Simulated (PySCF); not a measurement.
# Run report: MoNH₂, single-point calculation

- system: MoNH₂, multiplicity 2
- method: UKS-based PBE0, Mo def2-TZVP with ECP28, N def2-TZVP, H def2-TZVP; non-relativistic Hamiltonian with a scalar-relativistic core potential; density fitting (PySCF 2.14.0)

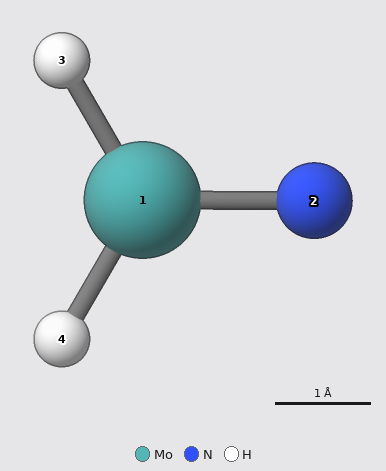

Fig. 1: The input geometry (ball-and-stick view, seen on its broad side; atoms are numbered from 1 in the order of the input). Sticks mark near contacts.

**Input file**
```python
from pyscf import gto, scf, dft
mol = gto.M(atom='''
Mo     0.207440    -0.000000     0.000000
N     -1.602560     0.000010     0.000000
H      1.057430    -1.472250     0.000000
H      1.057410     1.472220     0.000000''',
    basis={'Mo': 'def2-TZVP', 'N': 'def2-TZVP', 'H': 'def2-TZVP'},
    ecp={'Mo': 'def2-TZVP'},
    charge=0, spin=1)
mf = dft.UKS(mol, xc='PBE0')
mf.grids.atom_grid = (50, 194)
aux = {'Mo': 'def2-universal-JKFIT', 'N': 'def2-universal-JKFIT', 'H': 'def2-universal-JKFIT'}
mf = mf.density_fit(auxbasis=aux)
mf.conv_tol = 1e-08
mf.diis_space = 10
mf.max_cycle = 60
mf.init_guess = 'minao'
mf.verbose = 4
mf.kernel()
```

The script is an equivalent of the set-up of the self-consistent field. The run itself was carried out by a driver, which started from the orbitals of the step before it where there was one and computed the further properties.

Run as:
```bash
OMP_NUM_THREADS=2 python axn.py task.json out
```

**Output**
```
init E= -117.275185705435
  alpha nocc = 12  HOMO = -0.44117791872428  LUMO = -0.396162997806371
  beta  nocc = 11  HOMO = -0.472183671993458  LUMO = -0.44117791872428
cycle= 1 E= -123.891438189655  delta_E= -6.62  |g|= 0.334  |ddm|= 2.66
  alpha nocc = 12  HOMO = -0.165846232112898  LUMO = -0.0451636505419883
  beta  nocc = 11  HOMO = -0.161297384467494  LUMO = -0.0958829767291451
  HOMO = -0.161297384467  LUMO = -0.0958829767291  gap/eV = 1.78002
cycle= 2 E= -123.748240009688  delta_E= 0.143  |g|= 0.65  |ddm|= 0.652
  alpha nocc = 12  HOMO = -0.240544962903767  LUMO = -0.0710140946297344
  beta  nocc = 11  HOMO = -0.25402200733201  LUMO = -0.112741003498465
  HOMO = -0.240544962904  LUMO = -0.112741003498  gap/eV = 3.47772
cycle= 3 E= -123.862239224189  delta_E= -0.114  |g|= 0.47  |ddm|= 0.523
  alpha nocc = 12  HOMO = -0.26042918340773  LUMO = -0.123374880950365
  beta  nocc = 11  HOMO = -0.25914583972998  LUMO = -0.153951677883823
  HOMO = -0.25914583973  LUMO = -0.153951677884  gap/eV = 2.86248
cycle= 4 E= -123.959088657936  delta_E= -0.0968  |g|= 0.0495  |ddm|= 0.247
  alpha nocc = 12  HOMO = -0.264981974901923  LUMO = -0.120896313454464
  beta  nocc = 11  HOMO = -0.265923641191307  LUMO = -0.150667789570116
  HOMO = -0.264981974902  LUMO = -0.15066778957  gap/eV = 3.11065
cycle= 5 E= -123.960588441361  delta_E= -0.0015  |g|= 0.0148  |ddm|= 0.0418
  alpha nocc = 12  HOMO = -0.264193767466587  LUMO = -0.120124631765311
  beta  nocc = 11  HOMO = -0.266586568484374  LUMO = -0.14951704107269
  HOMO = -0.264193767467  LUMO = -0.149517041073  gap/eV = 3.12051
cycle= 6 E= -123.960911339245  delta_E= -0.000323  |g|= 0.00734  |ddm|= 0.0199
  alpha nocc = 12  HOMO = -0.263767687480039  LUMO = -0.120136669521106
  beta  nocc = 11  HOMO = -0.268065661855623  LUMO = -0.149158299683435
  HOMO = -0.26376768748  LUMO = -0.149158299683  gap/eV = 3.11868
cycle= 7 E= -123.961217217291  delta_E= -0.000306  |g|= 0.00576  |ddm|= 0.0229
  alpha nocc = 12  HOMO = -0.262408372231617  LUMO = -0.119084270692538
  beta  nocc = 11  HOMO = -0.2701592611301  LUMO = -0.147631193545921
  HOMO = -0.262408372232  LUMO = -0.147631193546  gap/eV = 3.12325
cycle= 8 E= -123.96166031105  delta_E= -0.000443  |g|= 0.00466  |ddm|= 0.0429
  alpha nocc = 12  HOMO = -0.260508722026584  LUMO = -0.116987905767546
  beta  nocc = 11  HOMO = -0.272281689915406  LUMO = -0.145232852747954
  HOMO = -0.260508722027  LUMO = -0.145232852748  gap/eV = 3.13682
cycle= 9 E= -123.961944767306  delta_E= -0.000284  |g|= 0.00178  |ddm|= 0.0532
  alpha nocc = 12  HOMO = -0.260132606938724  LUMO = -0.116323988841398
  beta  nocc = 11  HOMO = -0.272493491040343  LUMO = -0.144694235984341
  HOMO = -0.260132606939  LUMO = -0.144694235984  gap/eV = 3.14124
cycle= 10 E= -123.961964882254  delta_E= -2.01e-05  |g|= 0.000761  |ddm|= 0.0122
  alpha nocc = 12  HOMO = -0.260110510251536  LUMO = -0.116322610018605
  beta  nocc = 11  HOMO = -0.272559424469367  LUMO = -0.144667729789306
  HOMO = -0.260110510252  LUMO = -0.144667729789  gap/eV = 3.14136
cycle= 11 E= -123.961967165248  delta_E= -2.28e-06  |g|= 0.000359  |ddm|= 0.00301
  alpha nocc = 12  HOMO = -0.26013296537667  LUMO = -0.116356325292623
  beta  nocc = 11  HOMO = -0.272561165587005  LUMO = -0.144699885971031
  HOMO = -0.260132965377  LUMO = -0.144699885971  gap/eV = 3.14109
cycle= 12 E= -123.961968060563  delta_E= -8.95e-07  |g|= 0.000131  |ddm|= 0.00236
  alpha nocc = 12  HOMO = -0.260126309913618  LUMO = -0.116359456438044
  beta  nocc = 11  HOMO = -0.27252962318415  LUMO = -0.144718859683751
  HOMO = -0.260126309914  LUMO = -0.144718859684  gap/eV = 3.14040
cycle= 13 E= -123.961968164587  delta_E= -1.04e-07  |g|= 3.93e-05  |ddm|= 0.000895
  alpha nocc = 12  HOMO = -0.260123567338908  LUMO = -0.116364593288644
  beta  nocc = 11  HOMO = -0.2725441916928  LUMO = -0.144722889779757
  HOMO = -0.260123567339  LUMO = -0.14472288978  gap/eV = 3.14021
cycle= 14 E= -123.961968173109  delta_E= -8.52e-09  |g|= 2.46e-05  |ddm|= 0.000301
  alpha nocc = 12  HOMO = -0.260120019957585  LUMO = -0.116353245698765
  beta  nocc = 11  HOMO = -0.272542642123771  LUMO = -0.144715449283272
  HOMO = -0.260120019958  LUMO = -0.144715449283  gap/eV = 3.14032
```

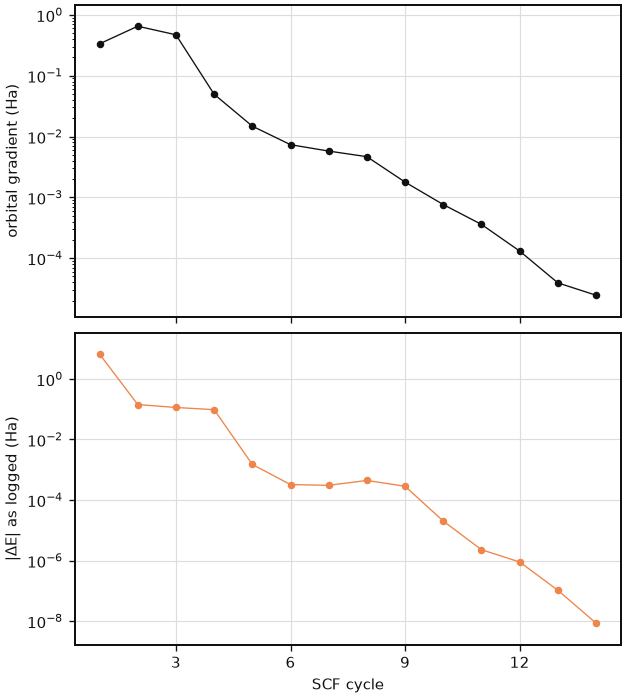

Fig. 2: Convergence of the self-consistent field: orbital gradient and size of the energy change against the SCF cycle. The residual falls almost steadily, with no more than small rises.

```
Extra cycle  E= -123.961968171674  delta_E= 1.44e-09  |g|= 7.56e-05  |ddm|= 6.85e-05
converged SCF energy = -123.961968171674  <S^2> = 0.89155122  2S+1 = 2.136868
```

**Summary**

| quantity | value |
| --- | --- |
| outcome | converged |
| SCF energy | −123.961968 hartree |
| hardware | 2 threads of Arm Neoverse V2, 24 GiB of memory available, shared host |
| wall time | 12 s (CPU time 21 s) |
| peak memory | 0.42 GiB |
